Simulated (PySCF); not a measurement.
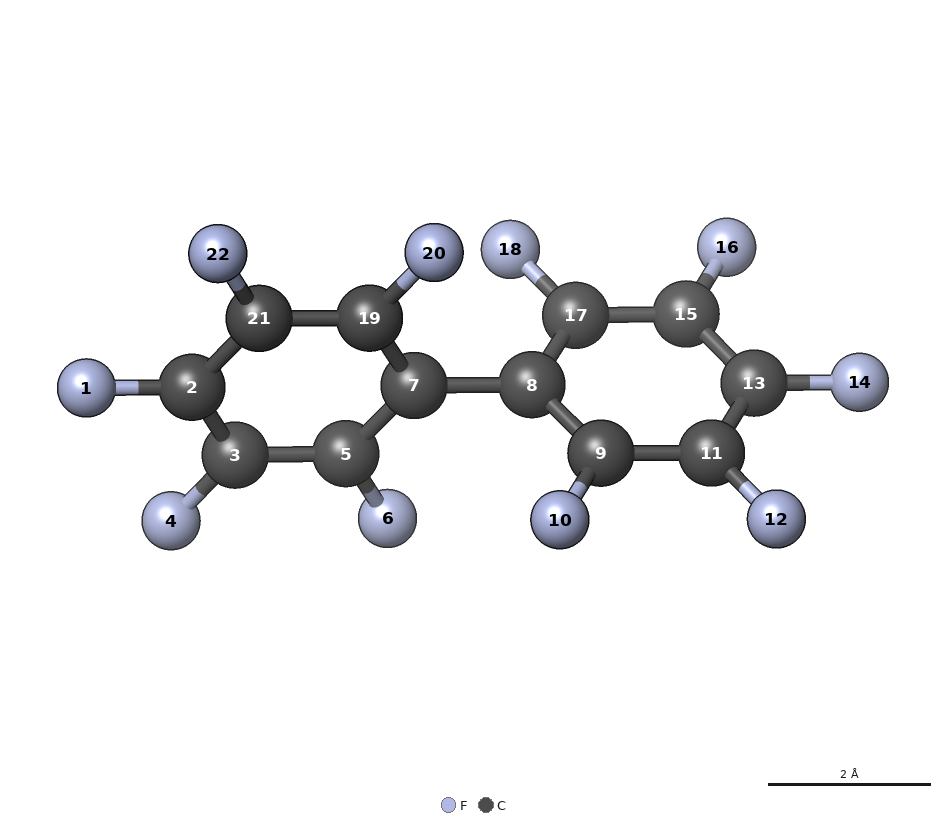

Numbered structure. The geometry was computed by an optimisation with GFN2-xTB. No frequency run is at hand to confirm it as a minimum.

Which atoms are bonded, and how long are the bonds? Leave out bonds to hydrogen.

| bond | length (Å) | order |
| --- | --- | --- |
| F1–C2 | 1.328 | single |
| C2–C3 | 1.393 | aromatic |
| C2–C21 | 1.393 | aromatic |
| C3–F4 | 1.330 | single |
| C3–C5 | 1.392 | aromatic |
| C5–F6 | 1.332 | single |
| C5–C7 | 1.391 | aromatic |
| C7–C8 | 1.485 | single |
| C7–C19 | 1.391 | aromatic |
| C8–C9 | 1.391 | aromatic |
| C8–C17 | 1.391 | aromatic |
| C9–F10 | 1.332 | single |
| C9–C11 | 1.392 | aromatic |
| C11–F12 | 1.330 | single |
| C11–C13 | 1.393 | aromatic |
| C13–F14 | 1.328 | single |
| C13–C15 | 1.393 | aromatic |
| C15–F16 | 1.330 | single |
| C15–C17 | 1.392 | aromatic |
| C17–F18 | 1.332 | single |
| C19–F20 | 1.332 | single |
| C19–C21 | 1.392 | aromatic |
| C21–F22 | 1.330 | single |

The calculation behind this (22 atoms in its input) took 1.9 min of wall time on one thread of Arm Neoverse N1, with a peak memory of 0.58 GiB. The host was shared with other jobs, which can slow a run.
